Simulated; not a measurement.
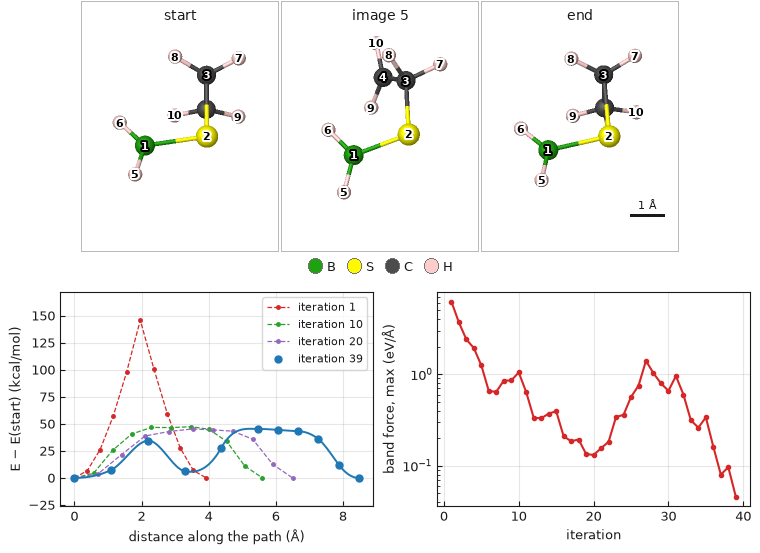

NEB run on C₂H₆BS (charge +1). Images are numbered from 0 (start) to 10 (end). The plot follows the band through its iterations. The picture is a ball-and-stick view, seen from a free direction.

Theory: RKS r2SCAN-D4/STO-3G.

The input:
```yaml
crystal:
  periodic: [false, false, false]
  atoms:
    - { symbol: B, position_ang: [-0.080917, 1.143626, -1.401993] }
    - { symbol: S, position_ang: [-1.097949, 0.500718, 0.026956] }
    - { symbol: C, position_ang: [0.30124, -0.072079, 1.198345] }
    - { symbol: C, position_ang: [-0.218487, -1.170743, 0.331524] }
    - { symbol: H, position_ang: [-0.616698, 1.92662, -2.09296] }
    - { symbol: H, position_ang: [1.010977, 0.731674, -1.526776] }
    - { symbol: H, position_ang: [-0.038141, -0.019996, 2.247095] }
    - { symbol: H, position_ang: [1.282704, 0.378319, 0.975688] }
    - { symbol: H, position_ang: [-0.926904, -1.897417, 0.765033] }
    - { symbol: H, position_ang: [0.384174, -1.520733, -0.522903] }
total_charge: 1
basis:
  gaussian: { orbitals: STO-3G }
hamiltonian:
  xc: r2scan
  dispersion: d4
neb:
  order_check: false
  images: 9
  f_tol: 0.05
  max_iterations: 60
  initial_path: idpp
  final_atoms:
    - { symbol: B, position_ang: [-0.08142333, 1.14278109, -1.40289057] }
    - { symbol: S, position_ang: [-1.09843248, 0.49982637, 0.02639221] }
    - { symbol: C, position_ang: [0.30095012, -0.07192873, 1.19831811] }
    - { symbol: C, position_ang: [-0.21824742, -1.17063139, 0.33140561] }
    - { symbol: H, position_ang: [-0.61615877, 1.92926966, -2.09085873] }
    - { symbol: H, position_ang: [1.01009855, 0.73016971, -1.52823798] }
    - { symbol: H, position_ang: [-0.03849541, -0.01880052, 2.24712166] }
    - { symbol: H, position_ang: [1.2826815, 0.37779807, 0.97590088] }
    - { symbol: H, position_ang: [0.38408594, -1.5204351, -0.52313503] }
    - { symbol: H, position_ang: [-0.92505969, -1.89806016, 0.76599284] }
```

Command:
```bash
dft run input.yaml --threads 1 --pin off --max-ram 2048MiB --backend cpu --events-out ev --progress --plain --runs-dir out
```

Q: Judge this run.

A: The run is converged, with reservations. The band converged in 39 iterations. The largest component of the band force went from 6.2 to 0.046 eV/Å. The climbing image converged on the top of the path. Its vibrational analysis gives one imaginary mode (234i cm⁻¹), as a transition state must have. The first iteration put the highest image at 145.9 kcal/mol. The barrier is about 45.3 kcal/mol in both directions, with image 5 at the top; the ends have the same energy. The profile has 2 maxima (images 2, 5) with a dip at image 3 (+6.3 kcal/mol), so the process runs in steps.

Limits of the set-up: STO-3G is a minimal basis, so the numbers are rough.

Cost: 16 min on 1 thread of Intel(R) Xeon(R) Platinum 8259CL CPU @ 2.50GHz (Skylake/Cascade Lake), on a shared host, peak memory 0.12 GiB.
